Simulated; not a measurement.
# Single-point calculation of ZnSe

The run: single-point calculation of ZnSe (P6₃/mmc, 4 atoms in the cell). Method and program: DFT, dielectric-dependent PBE0 (fraction 1/eps_inf of PBE), plane waves, PAW.

The structure was built on a prototype by a generator. The run did not end well. The geometry comes from this level: r2SCAN.

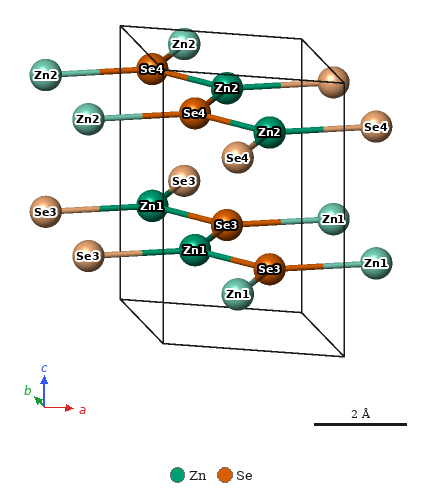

Fig. 1: The input geometry (ball-and-stick view of the cell of the calculation, repeated 1 × 2 × 1, seen slightly off an axis; neighbours outside the cell are drawn fainter; atoms are numbered from 1 in the order of the input). Near neighbours in the crystal (not all of them lie inside the picture): Zn has 3 Se at 2.40 Å; Se has 3 Zn at 2.40 Å.

Outcome

| quantity | value |
| --- | --- |
| outcome | stopped at the time limit |
| space group (tolerance 0.01 Å) | P6₃/mmc (194) |
| hardware | 2 threads of Intel Xeon @ 2.50GHz (Skylake/Cascade Lake), 189 GiB of memory available, shared host |
| wall time | 5.1 min (CPU time 9.4 min) |
| peak memory | 0.98 GiB |

What went wrong

The run was cut off by its time limit, so the output is incomplete. The program warns: the exchange loop's threshold is looser than advised for the stress; the SCF threshold is looser than advised for the printed stress.

Input file
```yaml
crystal:
  lattice:
    - [4.1513888608, 0.0, 0.0]
    - [-2.0756944304, 3.5952082144, 0.0]
    - [0.0, 0.0, 6.1747439492]
  atoms:
    - { symbol: Zn, position: [0.3333333333, 0.6666666667, 0.25] }
    - { symbol: Zn, position: [0.6666666667, 0.3333333333, 0.75] }
    - { symbol: Se, position: [0.6666666667, 0.3333333333, 0.25] }
    - { symbol: Se, position: [0.3333333333, 0.6666666667, 0.75] }
  host: atoms
kpoints:
  mp_grid: { grid: [6, 6, 4] }
  band_path:
    path:
      - [0.0, 0.0, 0.0]
      - [0.5, 0.0, 0.0]
      - [0.3333333333, 0.3333333333, 0.0]
      - [0.0, 0.0, 0.5]
      - [0.5, 0.0, 0.5]
      - [0.3333333333, 0.3333333333, 0.5]
    npoints: 1
hamiltonian:
  xc:
    exchange: pbe
    correlation: pbe
    exx: { coeff: inverse_dielectric }
scf:
  occupations: { method: fixed }
  n_extra_bands: 5
output:
  forces: true
  stress: true
  eigenvalues: true
```

Command:
```bash
dft run input.yaml --threads 2 --pin off --max-ram 2211MiB --backend cpu --events-out ev --progress --plain --runs-dir out
```

The program's output
```
Warning: output.stress: scf.convergence.dr2_threshold = 1e-7 eV (the SCF's general default) is looser than the 4e-10 eV advised for a printed stress (1e-10 eV for each atom of the cell: 4). What an SCF threshold leaves in a stress goes as its square root, and in the free energy as the threshold itself, and one threshold admits the most on a small cell: of the crystals measured, under no hybrid functional and no lock of the moments, on runs that ended without the residual-converged pass, on stresses that held no estimate of that error, the worst erred by over 100 MPa in a component at 1e-7 eV an atom and by under 5 at 1e-10. Set scf.convergence.dr2_threshold to 4e-10 eV or tighter. The threshold is an SCF's pass mark: one that does not reach it within its budget of iterations ends unconverged, or closes short of it on a stop that the run arms, and scf.convergence.dr2_threshold's page says what that costs each kind of run
Warning: output.stress: scf.exx.energy_threshold = 1e-6 eV is looser than the 4e-8 eV advised for a stress under a hybrid functional (1e-8 eV for each atom of the cell: 4). Every SCF of the exchange loop can meet its threshold on dr2 while the loop round them stops early: no threshold on dr2 bounds what that leaves in the stress. Set scf.exx.energy_threshold to 4e-8 eV or tighter. The threshold is the loop's pass mark: a loop that does not reach it within its budget of cycles ends unconverged, and scf.exx.energy_threshold's page has the law
scf.n_extra_bands = 5 over 28 filled bands (N_el = 56.0): the run solves 33 bands
the fraction of exact exchange is that of a crystal of Zn2Se2
Engine: dft, x86_64-unknown-linux-gnu
Pseudopotentials: kind: paw
Pseudopotential: Zn, paw, valence charge 12, recommended cutoff 420 eV (normal), Zn.paw
Pseudopotential: Se, paw, valence charge 16, recommended cutoff 420 eV (normal), Se.paw
Functional definition: unnamed
  parameter a_1 = 0.25
  exchange = (1 - a_1)*pbe_x + a_1*exact_x
  correlation = pbe_c
  a weight of exact exchange comes from the crystal, and the text's number only plans the run
Solving k-mesh 6×6×4 for the fraction of exact exchange
```
